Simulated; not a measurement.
**Molecular dynamics, with input and output: Si (part 1 of 4)**

The run: molecular dynamics of Si (defect cell, 17 atoms in the cell). Method and program: DFT PBEsol, scalar-relativistic, plane waves, PAW, PAW set soft_1, no spin polarisation.

One setting was made poor on purpose. It belongs to a series of runs on one base structure; here: dynamics from the last frame of the run before.

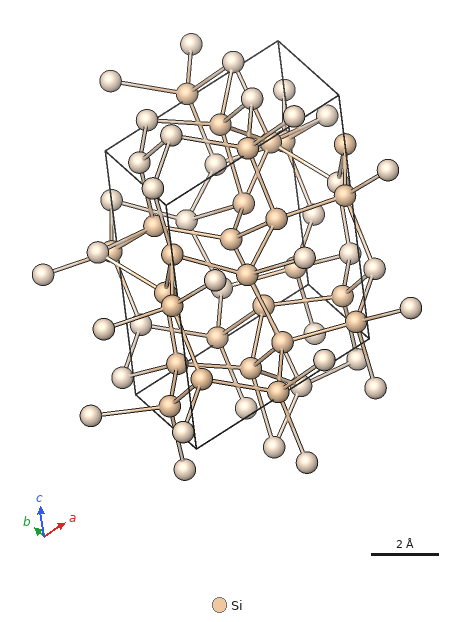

The input geometry (ball-and-stick view of the cell of the calculation, seen slightly off an axis; neighbours outside the cell are drawn fainter). An atom can appear more than once, as a periodic image.

## The input
```yaml
accuracy: low
crystal:
  lattice:
    - [0.0, 5.43, 5.43]
    - [5.43, 0.0, 5.43]
    - [5.43, 5.43, 0.0]
  atoms:
    - { symbol: Si, position: [-0.06461872, -0.01857407, 0.1027675] }
    - { symbol: Si, position: [0.09768543, 0.07733534, 0.22546935] }
    - { symbol: Si, position: [-0.02986403, 0.01463842, 0.59798351] }
    - { symbol: Si, position: [0.04571398, 0.15457162, 0.74268015] }
    - { symbol: Si, position: [0.01234077, 0.43727293, 0.0724398] }
    - { symbol: Si, position: [0.13228779, 0.61298722, 0.1529388] }
    - { symbol: Si, position: [0.07348782, 0.47112122, 0.50221491] }
    - { symbol: Si, position: [0.11376636, 0.65613093, 0.71752691] }
    - { symbol: Si, position: [0.47711139, 0.00092598, 0.01818296] }
    - { symbol: Si, position: [0.57659991, 0.15125863, 0.14326026] }
    - { symbol: Si, position: [0.41425631, 0.08682917, 0.50783462] }
    - { symbol: Si, position: [0.61701127, 0.11567032, 0.63922268] }
    - { symbol: Si, position: [0.50073695, 0.53650134, -0.01499928] }
    - { symbol: Si, position: [0.62567355, 0.58569043, 0.17448553] }
    - { symbol: Si, position: [0.46677599, 0.48392036, 0.54184502] }
    - { symbol: Si, position: [0.61070485, 0.66590626, 0.58265244] }
    - { symbol: Si, position: [0.79621696, 0.66655927, 0.75010613] }
basis:
  ecutwfc: 420.0
kpoints:
  mp_grid: { grid: [2, 2, 2] }
hamiltonian:
  xc: pbesol
  pseudopotentials: { kind: paw, paw: { folder: soft_1 } }
scf:
  occupations: { method: fermi_dirac, width: 0.05 }
  lower_state_search: "off"
  max_iter: 66
md:
  timestep: 12
  n_steps: 200
  ensemble: nvt_nose_hoover
  temperature: 1680.0
  initial_velocities: maxwell_boltzmann
  seed: 274825
  nose_hoover: { tau: 200.0, chain_length: 1 }
```

Run as:
```bash
dft run input.yaml --threads 1 --pin off --max-ram 3072MiB --backend cpu --events-out ev --progress --plain --runs-dir out
```

## What the program printed
```
Warning: md: disabling space-group detection — thermal motion breaks the input geometry's symmetry, so no spatial operation reduces the k-mesh or symmetrises the density; time reversal is kept, so that k and −k are solved as one point where they differ and the mesh holds both, and exact exchange and, on two spinor components, a DFT+U term hold to it where the run has them: on two components no moment then forms, and a state that bears one, which a typed moment (crystal.atoms[].spin; refused beside efield: under a hybrid functional) reaches, can lie lower, under hf by electronvolts; crystal.symmetry.detect: false (a key that needs symmetry detection or time reversal refuses this as the deck is read) with time_reversal: false beside it drops time reversal too
Warning: [file] the record states the generating functional pbe (its physics header spells it `PBE`), which answers neither for hamiltonian.xc's functional nor for the pbesol family's — results may be inconsistent (PPs are generated against a specific XC)
Engine: dft, aarch64-unknown-linux-gnu
Pseudopotentials: kind: paw
Pseudopotential: Si, paw, valence charge 4, recommended cutoff 420 eV (normal), [file]
Functional definition: PBEsol
  exchange = pbesol_x
  correlation = pbesol_c
Crystal: 17 atoms, lattice volume = 320.206 Å³
Basis set: ecut = 420 eV, 6231 PW (Γ), exchange–correlation on 108×108×108 points (8 copies of the dense FFT grid, shifted against one another)
Bands: 51, of which v1, the nominal top of the filled ones, is band 34 counted from 1 (33 counted from 0)
Symmetry: 1 space group operations
k-points: 8
Non-local potential: Si, projectors of the file, l = 0: 2, l = 1: 2, l = 2: 1
PAW form: soft (Blöchl's): semilocal exchange-correlation on the pseudo side does not see the compensation charge
PAW frozen core: Si, regenerated for the run's functional, and the local potential with it (the file was generated under x = pbe(κ = 0.804, μ = 0.2195149727645171), c = pbe(β = 0.06672455060314922))
PAW one-centre angular grid: Si, 110 points (default); XC on 64 Gauss nodes
Initial density: superposition of atomic densities (chi_scale 0.1, normalization cell)
Initial wavefunctions: pseudopotential atomic-orbital guess
Functional: x = pbesol(κ = 0.804, μ = 0.12345679012345678), c = pbesol(β = 0.046)
SCF iter   1: F=—  HF=-10560.836658 eV  |F-HF|=—  |Δ(HF+E_count)|=         —  Δρ=4.33e-2  dr2=5.90e0  ethr=3.10e-3  ⟨swp⟩=8.6  Hψ=2349  notcnv=0  defer=17
preconditioner: auto → Kerker (q_TF=auto, 2.107 Å⁻¹)  [metal: Δε(μ)=0.142 eV  Ē_g=7.821 eV  σ=0.050 eV  W_gap=0.49  n_scr=58 (ndim 8)  ℏωp=17.1 eV  f_vac=0.000  D(μ)=4.68/eV (n_scr^D=14)]
SCF iter   2: F=—  HF=-10559.702230 eV  |F-HF|=—  |Δ(HF+E_count)|=    1.13e0  Δρ=2.58e-2  dr2=2.22e0  ethr=3.10e-3  ⟨swp⟩=1.1  Hψ=473  notcnv=0  defer=25
preconditioner: auto → Resta (q_TF=auto, 2.107 Å⁻¹)  ε∞=5.9  [insulator: Δε(μ)=0.156 eV  Ē_g=7.767 eV  σ=0.050 eV  W_gap=0.56  n_scr=58 (ndim 8)  ℏωp=17.1 eV  f_vac=0.000  D(μ)=4.78/eV (n_scr^D=26)  ε∞_Penn≈5.9]
SCF iter   3: F=—  HF=-10559.049939 eV  |F-HF|=—  |Δ(HF+E_count)|=   6.52e-1  Δρ=2.64e-3  dr2=2.49e-2  ethr=3.10e-3  ⟨swp⟩=3.0  Hψ=710  notcnv=0  defer=25
SCF iter   4: F=—  HF=-10559.055305 eV  |F-HF|=—  |Δ(HF+E_count)|=   5.37e-3  Δρ=6.46e-4  dr2=3.73e-3  ethr=3.66e-5  ⟨swp⟩=2.9  Hψ=679  notcnv=0  defer=49
SCF iter   5: F=—  HF=-10559.055377 eV  |F-HF|=—  |Δ(HF+E_count)|=   7.22e-5  Δρ=1.55e-4  dr2=1.62e-4  ethr=5.48e-6  ⟨swp⟩=2.1  Hψ=521  notcnv=0  defer=49
SCF iter   6: F=—  HF=-10559.055390 eV  |F-HF|=—  |Δ(HF+E_count)|=   1.35e-5  Δρ=4.46e-5  dr2=1.25e-5  ethr=2.39e-7  ⟨swp⟩=2.0  Hψ=560  notcnv=0  defer=49
SCF iter   7: F=—  HF=-10559.055363 eV  |F-HF|=—  |Δ(HF+E_count)|=   2.69e-5  Δρ=1.37e-5  dr2=1.75e-6  ethr=1.83e-8  ⟨swp⟩=2.4  Hψ=671  notcnv=0  defer=49
SCF iter   8: F=—  HF=-10559.055363 eV  |F-HF|=—  |Δ(HF+E_count)|=   2.01e-8  Δρ=3.56e-6  dr2=6.94e-8  ethr=2.57e-9  ⟨swp⟩=2.2  Hψ=530  notcnv=0  defer=49
SCF iter   9: F=-10559.055363 eV  HF=-10559.055363 eV  |F-HF|=7.79e-10  |Δ(HF+E_count)|=   2.64e-8  Δρ=9.37e-7  dr2=5.45e-9  ethr=2.50e-11  ⟨swp⟩=5.0  Hψ=1367  notcnv=0
SCF 1 converged in 9 iterations: F = -10559.055363 eV  dr2 = 5.45e-9
  greatest PAW one-centre occupation: 0.684 electrons in one spin orbital (limit 2), on the Si atom at site 16 (counted from 0), in its partial waves of l = 0
md step     0: t =     0.00 fs  T =  1680.0 K  F+E_penalty+E_count = -10559.05536337 eV  E_kin = 3.474509 eV  conserved = -10555.58085460 eV  (9 SCF iters)
Initial density: handed on by an earlier stage of this run
Initial wavefunctions: those handed on with the density
iter 1 solved again at ethr=2.04e-3 eV; its pass at ethr=3.10e-3 eV (dr2=1.38e0 eV) is discarded
SCF iter   1: F=—  HF=-10557.275885 eV  |F-HF|=—  |Δ(HF+E_count)|=         —  Δρ=1.68e-2  dr2=1.46e0  ethr=2.04e-3  ⟨swp⟩=2.9  Hψ=2818  notcnv=0
preconditioner: auto → Kerker (q_TF=auto, 2.107 Å⁻¹)  [metal: Δε(μ)=0.104 eV  Ē_g=7.744 eV  σ=0.050 eV  W_gap=0.47  n_scr=58 (ndim 8)  ℏωp=17.1 eV  f_vac=0.000  D(μ)=5.55/eV (n_scr^D=26)]
SCF iter   2: F=—  HF=-10556.950025 eV  |F-HF|=—  |Δ(HF+E_count)|=   3.26e-1  Δρ=8.90e-3  dr2=3.98e-1  ethr=2.04e-3  ⟨swp⟩=1.6  Hψ=414  notcnv=0
SCF iter   3: F=—  HF=-10556.844792 eV  |F-HF|=—  |Δ(HF+E_count)|=   1.05e-1  Δρ=9.58e-4  dr2=3.76e-3  ethr=5.85e-4  ⟨swp⟩=4.4  Hψ=986  notcnv=0
SCF iter   4: F=—  HF=-10556.844356 eV  |F-HF|=—  |Δ(HF+E_count)|=   4.35e-4  Δρ=2.55e-4  dr2=3.74e-4  ethr=5.53e-6  ⟨swp⟩=2.0  Hψ=693  notcnv=0
SCF iter   5: F=—  HF=-10556.844297 eV  |F-HF|=—  |Δ(HF+E_count)|=   5.95e-5  Δρ=5.42e-5  dr2=2.82e-5  ethr=5.49e-7  ⟨swp⟩=2.5  Hψ=664  notcnv=0
SCF iter   6: F=—  HF=-10556.844298 eV  |F-HF|=—  |Δ(HF+E_count)|=   1.78e-6  Δρ=1.47e-5  dr2=1.97e-6  ethr=4.14e-8  ⟨swp⟩=2.0  Hψ=624  notcnv=0
SCF iter   7: F=—  HF=-10556.844266 eV  |F-HF|=—  |Δ(HF+E_count)|=   3.24e-5  Δρ=3.58e-6  dr2=9.17e-8  ethr=2.89e-9  ⟨swp⟩=2.9  Hψ=728  notcnv=0
SCF iter   8: F=-10556.844266 eV  HF=-10556.844266 eV  |F-HF|=5.91e-10  |Δ(HF+E_count)|=   7.15e-9  Δρ=8.21e-7  dr2=4.73e-9  ethr=2.50e-11  ⟨swp⟩=5.0  Hψ=1338  notcnv=0
SCF 2 converged in 8 iterations: F = -10556.844266 eV  dr2 = 4.73e-9
  greatest PAW one-centre occupation: 0.696 electrons in one spin orbital (limit 2), on the Si atom at site 16 (counted from 0), in its partial waves of l = 0
md step     1: t =    12.00 fs  T =  1028.3 K  F+E_penalty+E_count = -10556.84426611 eV  E_kin = 2.126661 eV  conserved = -10554.71834778 eV  (8 SCF iters)
[... from here on the SCF iterations and repeated set-up lines of each step are left out, up to the last step ...]
md step     2: t =    24.00 fs  T =  1369.0 K  F+E_penalty+E_count = -10558.32054579 eV  E_kin = 2.831255 eV  conserved = -10555.49668591 eV  (8 SCF iters)
md step     3: t =    36.00 fs  T =  1439.5 K  F+E_penalty+E_count = -10558.21243121 eV  E_kin = 2.977171 eV  conserved = -10555.25455193 eV  (8 SCF iters)
md step     4: t =    48.00 fs  T =  1527.4 K  F+E_penalty+E_count = -10558.55530615 eV  E_kin = 3.158874 eV  conserved = -10555.43142128 eV  (8 SCF iters)
md step     5: t =    60.00 fs  T =  1284.0 K  F+E_penalty+E_count = -10557.76486867 eV  E_kin = 2.655443 eV  conserved = -10555.16161753 eV  (8 SCF iters)
md step     6: t =    72.00 fs  T =  1380.4 K  F+E_penalty+E_count = -10558.10857225 eV  E_kin = 2.854820 eV  conserved = -10555.32652463 eV  (8 SCF iters)
md step     7: t =    84.00 fs  T =  1478.3 K  F+E_penalty+E_count = -10558.26867665 eV  E_kin = 3.057267 eV  conserved = -10555.31004538 eV  (8 SCF iters)
md step     8: t =    96.00 fs  T =  1379.6 K  F+E_penalty+E_count = -10558.10812576 eV  E_kin = 2.853282 eV  conserved = -10555.38215342 eV  (8 SCF iters)
md step     9: t =   108.00 fs  T =  1074.2 K  F+E_penalty+E_count = -10557.24506177 eV  E_kin = 2.221600 eV  conserved = -10555.17881275 eV  (8 SCF iters)
md step    10: t =   120.00 fs  T =  1201.6 K  F+E_penalty+E_count = -10557.60123428 eV  E_kin = 2.485021 eV  conserved = -10555.30333514 eV  (8 SCF iters)
md step    11: t =   132.00 fs  T =  1277.7 K  F+E_penalty+E_count = -10557.63694199 eV  E_kin = 2.642410 eV  conserved = -10555.22155136 eV  (8 SCF iters)
md step    12: t =   144.00 fs  T =  1408.9 K  F+E_penalty+E_count = -10557.97911870 eV  E_kin = 2.913775 eV  conserved = -10555.34031327 eV  (8 SCF iters)
md step    13: t =   156.00 fs  T =  1334.7 K  F+E_penalty+E_count = -10557.68885872 eV  E_kin = 2.760369 eV  conserved = -10555.25598010 eV  (8 SCF iters)
md step    14: t =   168.00 fs  T =  1311.9 K  F+E_penalty+E_count = -10557.60799898 eV  E_kin = 2.713121 eV  conserved = -10555.27701524 eV  (8 SCF iters)
md step    15: t =   180.00 fs  T =  1348.4 K  F+E_penalty+E_count = -10557.59477633 eV  E_kin = 2.788676 eV  conserved = -10555.24743636 eV  (8 SCF iters)
md step    16: t =   192.00 fs  T =  1401.0 K  F+E_penalty+E_count = -10557.60486998 eV  E_kin = 2.897505 eV  conserved = -10555.21390398 eV  (8 SCF iters)
md step    17: t =   204.00 fs  T =  1525.5 K  F+E_penalty+E_count = -10557.94188802 eV  E_kin = 3.155057 eV  conserved = -10555.36628162 eV  (8 SCF iters)
md step    18: t =   216.00 fs  T =  1137.1 K  F+E_penalty+E_count = -10556.91706862 eV  E_kin = 2.351753 eV  conserved = -10555.21357800 eV  (8 SCF iters)
md step    19: t =   228.00 fs  T =   988.4 K  F+E_penalty+E_count = -10556.44854164 eV  E_kin = 2.044150 eV  conserved = -10555.11239790 eV  (8 SCF iters)
md step    20: t =   240.00 fs  T =  1318.5 K  F+E_penalty+E_count = -10557.23532497 eV  E_kin = 2.726958 eV  conserved = -10555.28787669 eV  (8 SCF iters)
md step    21: t =   252.00 fs  T =  1311.6 K  F+E_penalty+E_count = -10557.03314518 eV  E_kin = 2.712668 eV  conserved = -10555.18609149 eV  (8 SCF iters)
md step    22: t =   264.00 fs  T =  1158.0 K  F+E_penalty+E_count = -10556.61869487 eV  E_kin = 2.394871 eV  conserved = -10555.17448150 eV  (7 SCF iters)
md step    23: t =   276.00 fs  T =  1035.6 K  F+E_penalty+E_count = -10556.24353641 eV  E_kin = 2.141812 eV  conserved = -10555.13293671 eV  (8 SCF iters)
md step    24: t =   288.00 fs  T =  1139.2 K  F+E_penalty+E_count = -10556.45695526 eV  E_kin = 2.356122 eV  conserved = -10555.21791799 eV  (8 SCF iters)
md step    25: t =   300.00 fs  T =  1205.1 K  F+E_penalty+E_count = -10556.50237440 eV  E_kin = 2.492246 eV  conserved = -10555.22542821 eV  (8 SCF iters)
md step    26: t =   312.00 fs  T =  1113.6 K  F+E_penalty+E_count = -10556.11087908 eV  E_kin = 2.303120 eV  conserved = -10555.12526129 eV  (8 SCF iters)
md step    27: t =   324.00 fs  T =  1214.6 K  F+E_penalty+E_count = -10556.30730698 eV  E_kin = 2.511904 eV  conserved = -10555.22113930 eV  (8 SCF iters)
md step    28: t =   336.00 fs  T =  1169.0 K  F+E_penalty+E_count = -10556.07938214 eV  E_kin = 2.417734 eV  conserved = -10555.20330317 eV  (7 SCF iters)
md step    29: t =   348.00 fs  T =  1190.9 K  F+E_penalty+E_count = -10555.87803966 eV  E_kin = 2.462887 eV  conserved = -10555.07682529 eV  (8 SCF iters)
md step    30: t =   360.00 fs  T =  1663.9 K  F+E_penalty+E_count = -10556.89331290 eV  E_kin = 3.441171 eV  conserved = -10555.26432414 eV  (8 SCF iters)
md step    31: t =   372.00 fs  T =  1774.0 K  F+E_penalty+E_count = -10556.79954562 eV  E_kin = 3.668969 eV  conserved = -10555.12514029 eV  (8 SCF iters)
md step    32: t =   384.00 fs  T =  1808.1 K  F+E_penalty+E_count = -10556.75276924 eV  E_kin = 3.739422 eV  conserved = -10555.19666473 eV  (8 SCF iters)
md step    33: t =   396.00 fs  T =  1647.6 K  F+E_penalty+E_count = -10556.14495078 eV  E_kin = 3.407538 eV  conserved = -10555.10136117 eV  (8 SCF iters)
md step    34: t =   408.00 fs  T =  1652.6 K  F+E_penalty+E_count = -10555.97603155 eV  E_kin = 3.417935 eV  conserved = -10555.09459370 eV  (8 SCF iters)
md step    35: t =   420.00 fs  T =  1916.4 K  F+E_penalty+E_count = -10556.38520767 eV  E_kin = 3.963350 eV  conserved = -10555.14469472 eV  (8 SCF iters)
md step    36: t =   432.00 fs  T =  2080.5 K  F+E_penalty+E_count = -10556.54527848 eV  E_kin = 4.302783 eV  conserved = -10555.17014336 eV  (8 SCF iters)
md step    37: t =   444.00 fs  T =  1842.6 K  F+E_penalty+E_count = -10555.87047038 eV  E_kin = 3.810836 eV  conserved = -10555.18258684 eV  (8 SCF iters)
md step    38: t =   456.00 fs  T =  1396.5 K  F+E_penalty+E_count = -10554.63265083 eV  E_kin = 2.888185 eV  conserved = -10555.02671198 eV  (8 SCF iters)
md step    39: t =   468.00 fs  T =  1438.7 K  F+E_penalty+E_count = -10554.68182129 eV  E_kin = 2.975408 eV  conserved = -10555.13063939 eV  (8 SCF iters)
md step    40: t =   480.00 fs  T =  1692.1 K  F+E_penalty+E_count = -10555.06150596 eV  E_kin = 3.499478 eV  conserved = -10555.14592640 eV  (8 SCF iters)
md step    41: t =   492.00 fs  T =  1850.5 K  F+E_penalty+E_count = -10555.16554328 eV  E_kin = 3.827087 eV  conserved = -10555.10308500 eV  (8 SCF iters)
md step    42: t =   504.00 fs  T =  2046.4 K  F+E_penalty+E_count = -10555.35171489 eV  E_kin = 4.232323 eV  conserved = -10555.07977832 eV  (8 SCF iters)
md step    43: t =   516.00 fs  T =  2412.6 K  F+E_penalty+E_count = -10555.97407992 eV  E_kin = 4.989717 eV  conserved = -10555.16090193 eV  (8 SCF iters)
md step    44: t =   528.00 fs  T =  2466.6 K  F+E_penalty+E_count = -10555.86315489 eV  E_kin = 5.101274 eV  conserved = -10555.16036560 eV  (8 SCF iters)
md step    45: t =   540.00 fs  T =  2207.4 K  F+E_penalty+E_count = -10554.95857414 eV  E_kin = 4.565208 eV  conserved = -10554.98930971 eV  (8 SCF iters)
md step    46: t =   552.00 fs  T =  2281.1 K  F+E_penalty+E_count = -10555.05925040 eV  E_kin = 4.717619 eV  conserved = -10555.11548573 eV  (8 SCF iters)
md step    47: t =   564.00 fs  T =  2295.8 K  F+E_penalty+E_count = -10554.91640867 eV  E_kin = 4.748143 eV  conserved = -10555.11154827 eV  (8 SCF iters)
md step    48: t =   576.00 fs  T =  2088.0 K  F+E_penalty+E_count = -10554.39138106 eV  E_kin = 4.318257 eV  conserved = -10555.16743145 eV  (8 SCF iters)
md step    49: t =   588.00 fs  T =  1728.1 K  F+E_penalty+E_count = -10553.20231172 eV  E_kin = 3.574041 eV  conserved = -10554.84745707 eV  (8 SCF iters)
```

Cost: the PBEsol dynamics run behind this (17 atoms in its input) took 20 min (wall time) on one thread of Arm Neoverse V2, with a peak memory of 0.58 GiB. The host was shared with other jobs. The program was a development build.
